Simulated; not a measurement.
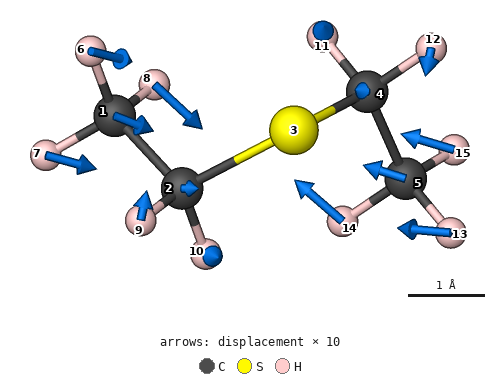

A relaxation of C$_{4}$H$_{10}$S. The starting structure is drawn; blue arrows show the displacements, 10 times their true length. The two geometries are superimposed by the best rigid fit.

The picture is a ball-and-stick view, seen at a tilt.

The start comes from PBE-D4/def2-SVP.

Computed with RKS PBE0-D4/def2-TZVP. Settings: force threshold 0.005 eV/Å; at most 150 steps.

Q: Which element moves most?

A: Hydrogen: up to 0.089 Å, against 0.062 Å for carbon.

Q: What happened in the run?

A: The energy falls by 0.067 eV in 8 geometry steps. The largest force component goes from 0.69 to 0.0028 eV/Å. The forces were under the threshold at step 4 (counted from 0), but the run went on from there. The atom that moves furthest after the best rigid fit is H8 (0.089 Å). Largest moves by element: H 0.089 Å, C 0.062 Å, S 0.004 Å. Some distances before and after: C2–S3 1.832 → 1.806 Å, C1–H6 1.108 → 1.092 Å, C1–C2 1.525 → 1.515 Å.

Run time: a run of the PBE0-D4/def2-TZVP relaxation behind this (15 atoms in its input) needed 31 s of wall time on 4 threads of Arm Neoverse V2. The command was `dft run in.yaml --threads 4 --pin off --events-out ev --progress --plain --max-ram 10444MiB`. The host was shared with other jobs. The program was a development build.
